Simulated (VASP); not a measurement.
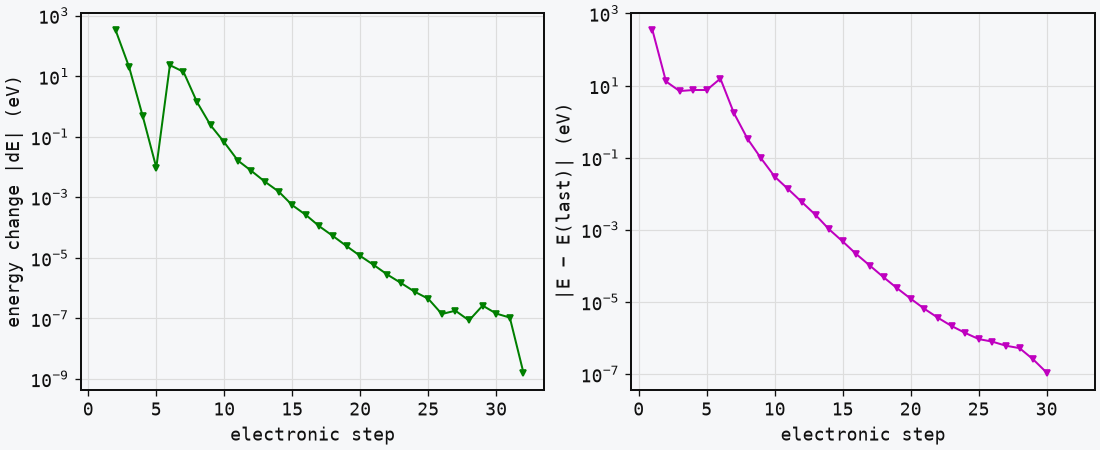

The plot shows the electronic steps of a calculation: energy change |dE|, distance of the free energy from its last value. Energy differences below 3 × 10⁻⁸ eV aren't drawn.

BaZrO3 (5 atoms in the cell), run with VASP.

INCAR
```
ENCUT = 520.000000
SIGMA = 0.020000
EDIFF = 1.00e-07
GGA = PE
PREC = Accurate
IBRION = -1
ISIF = 2
ISMEAR = -1
NBANDS = 28
NELM = 120
NSW = 0
LASPH = .TRUE.
LCHARG = .FALSE.
LWAVE = .FALSE.
LREAL = .FALSE.
ADDGRID = .TRUE.
ALGO = All
```

KPOINTS
```
KPOINTS created by Atomic Simulation Environment
0
Gamma
6 6 6
0 0 0
```

POSCAR
```
Ba Zr O
 1.0000000000000000
     4.2053549142000000    0.0000000000000000    0.0000000000000000
     0.0000000000000000    4.2053549142000000    0.0000000000000000
     0.0000000000000000    0.0000000000000000    4.0791942668000001
 Ba  Zr  O
   1   1   3
Cartesian
  0.0000000000000000  0.0000000000000000  0.0000000000000000
  2.1026774570999995  2.1026774570999995  2.0395971333999996
  2.1026774570999995  2.1026774570999995  0.0000000000000000
  2.1026774570999995  0.0000000000000000  2.0395971333999996
  0.0000000000000000  2.1026774570999995  2.0395971333999996
```

Was self-consistency reached?

Converged, in 32 steps. The energy change falls unevenly and jumps up by a factor of two or more twice on the way down, most sharply at step 6 (by about 3 orders of magnitude).

The VASP run behind this (5 atoms in its input) took 1.9 min of wall time on one MPI rank of Intel Xeon Platinum 8488C. Launch command: `mpirun -np 1 vasp_std`. The host was shared with other jobs, which can slow a run.
